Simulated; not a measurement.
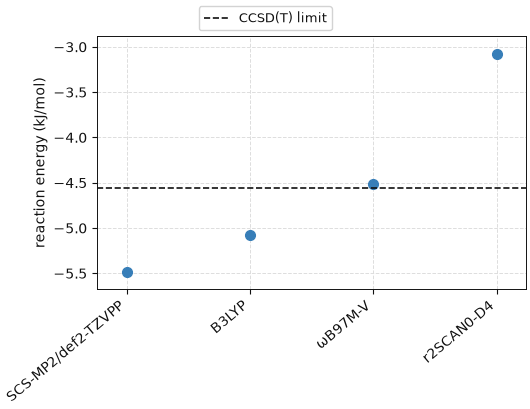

Electronic reaction energy of CH₅FOSeSi (CO[SiH](F)[SeH]) + Si₃H₈O₂ (O[SiH]([SiH3])O[SiH3]) → Si₂H₅SeOF (F[SiH]([SeH])O[SiH3]) + CH₈O₂Si₂ (CO[SiH](O)[SiH3]) (SMILES in brackets) at several levels (functionals in def2-TZVPP unless a basis is named), isolated molecules at PBE0-D4 triple-zeta geometries, minima by their frequencies, no zero-point or thermal terms. The line is frozen-core CCSD(T) at the basis limit (MP2 extrapolated from triple and quadruple zeta, plus CCSD(T) less MP2 in a smaller set). No dispersion term is added to B3LYP. The distance of SCS-MP2/def2-TZVPP to the limit includes basis error.

What range do the values span, the line included?

From −5.5 kJ/mol (SCS-MP2/def2-TZVPP) to −3.1 kJ/mol (r2SCAN0-D4).

Give the values.

```csv
level,kJ/mol,less CCSD(T) limit
SCS-MP2/def2-TZVPP,−5.5,−0.9
B3LYP,−5.1,−0.5
ωB97M-V,−4.5,0.0
r2SCAN0-D4,−3.1,1.5
CCSD(T) limit,−4.6,0.0
```

Known limits of this run: no scalar relativity up to krypton; outer-core shells are correlated without core-valence functions, which makes the correlated values less sure; one conformer of each flexible molecule.
